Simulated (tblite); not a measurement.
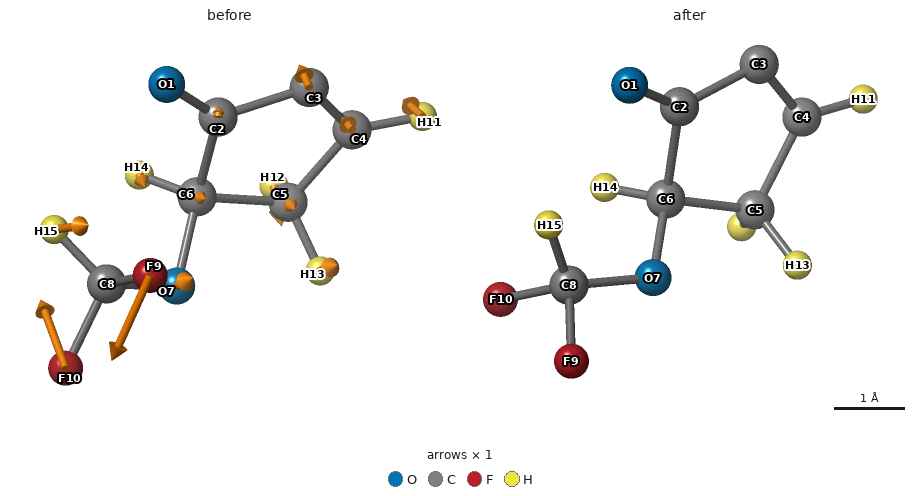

The structure of C6H5F2O2 (multiplicity 2) before (left) and after (right) a relaxation, at one scale. The orange arrows give the displacements, at their true length.

The picture is a ball-and-stick view, seen from a free direction.

The calculation used tblite, GFN2-xTB geometry optimisation, gas phase. 

What changed between the two?

Answer. The atom that moves furthest after the best rigid fit is F9 (1.41 Å). Largest moves by element: F 1.41 Å, H 0.94 Å, O 0.50 Å, C 0.50 Å. Some distances before and after: O7–C8 1.420 → 1.360 Å, C3–C4 1.285 → 1.325 Å, C2–C6 1.552 → 1.584 Å, C5–C6 1.567 → 1.535 Å. Bond angles that change, for instance: O1–C2–C3 126.6° → 133.7°, C2–C6–O7 118.3° → 112.2°, O1–C2–C6 127.9° → 123.0°. Among other motions, torsion angles change about O7–C8 by about 85°, C6–O7 by about 25°. After 136 geometry steps the energy has fallen by 34.9 kJ/mol. Cost: 0.91 s on 1 thread of Arm Neoverse V1, on a shared host.
